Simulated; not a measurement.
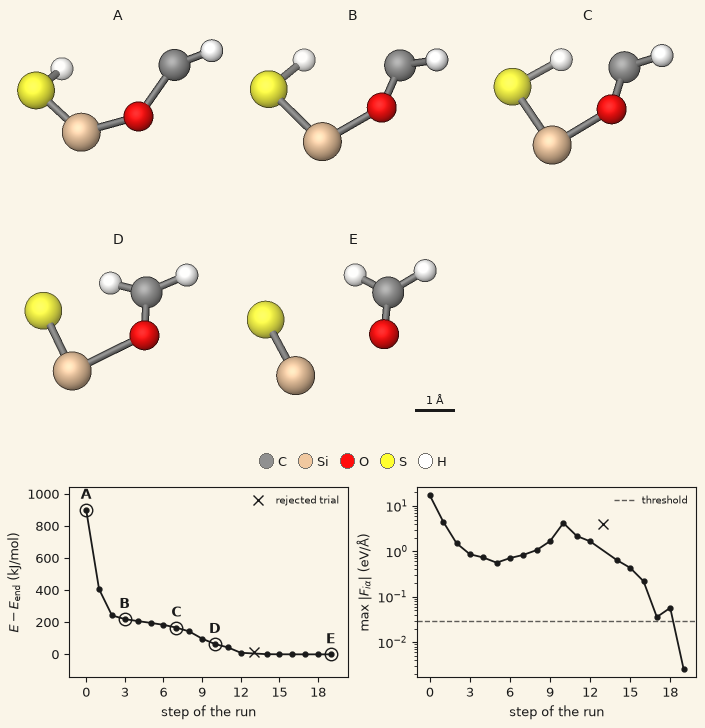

Frames of a relaxation of CH$_{2}$OSSi, marked on the history of the run. Style: ball-and-stick. Shown at a tilt.



The calculation used an electronic-structure code, RKS PBE-D4/def2-SVP.

The input:
```yaml
crystal:
  periodic: [false, false, false]
  atoms:
    - {symbol: C, position_ang: [0.650509, 0.446644, -1.448857]}
    - {symbol: Si, position_ang: [-0.761117, -1.062862, 0.750178]}
    - {symbol: O, position_ang: [-0.132407, -0.834901, -0.745304]}
    - {symbol: S, position_ang: [-0.270519, -0.245701, 2.126814]}
    - {symbol: H, position_ang: [1.102202, 0.698367, -2.399459]}
    - {symbol: H, position_ang: [-0.588667, 0.998455, 1.716629]}
basis:
  gaussian: {orbitals: def2-SVP}
hamiltonian: {xc: pbe, dispersion: d4}
relax: {f_tol: 0.03, max_steps: 250}
```

Launched with:
```bash
dft run in.yaml --threads 2 --pin off --events-out ev --progress --plain --max-ram 4352MiB
```

What happens along the run?

After 18 accepted moves (19 points after the start) the energy has fallen by 901.0 kJ/mol. The largest force component goes from 17 to 0.0026 eV/Å. The line search rejected the trial step at point 13 of the run, counted from 0. The largest move after the best rigid fit is that of H6, 1.84 Å. By element the largest moves are H 1.84 Å, Si 0.78 Å, C 0.64 Å, S 0.42 Å, O 0.32 Å. Near-neighbour distances that change, for instance: C1–H6 3.444 → 1.128 Å, S4–H6 1.348 → 2.628 Å, Si2–O3 1.638 → 2.566 Å, C1–O3 1.658 → 1.218 Å. New bonds form, among them: C1–H6 (3.44 → 1.13 Å). Bonds break, among them: S4–H6 (1.35 → 2.63 Å), Si2–O3 (1.64 → 2.57 Å). Bond angles that change, for instance: O3–C1–H5 138.5° → 120.5°. From step 0 to 3: Si2 moves most (0.44 Å), energy −681.1 kJ/mol. From step 3 to 7: H6 moves most (0.77 Å), energy −53.3 kJ/mol. From step 7 to 10: H6 moves most (0.58 Å), energy −102.5 kJ/mol. From step 10 to 19: S4 moves most (0.39 Å), energy −64.2 kJ/mol.

| step | E − E(0), kJ/mol | largest force component, eV/Å | note |
| --- | --- | --- | --- |
| 0 | 0.00 | 17.1267 |  |
| 1 | -494.35 | 4.5313 |  |
| 2 | -658.22 | 1.5137 |  |
| 3 | -681.09 | 0.8662 |  |
| 4 | -693.53 | 0.7351 |  |
| 5 | -704.66 | 0.5649 |  |
| 6 | -717.00 | 0.7137 |  |
| 7 | -734.39 | 0.8389 |  |
| 8 | -758.13 | 1.0702 |  |
| 9 | -803.23 | 1.6801 |  |
| 10 | -836.86 | 4.2250 |  |
| 11 | -857.65 | 2.1896 |  |
| 12 | -891.14 | 1.6692 |  |
| 13 | -889.48 | 3.9802 | rejected |
| 14 | -899.91 | 0.6460 |  |
| 15 | -900.67 | 0.4357 |  |
| 16 | -900.85 | 0.2212 |  |
| 17 | -901.01 | 0.0359 |  |
| 18 | -901.02 | 0.0572 |  |
| 19 | -901.04 | 0.0026 |  |

Timing: a run of the calculation behind this (6 atoms in its input) took 42 s on 2 threads of Intel Xeon Platinum 8259CL. The host was shared with other jobs. The program was a development build.
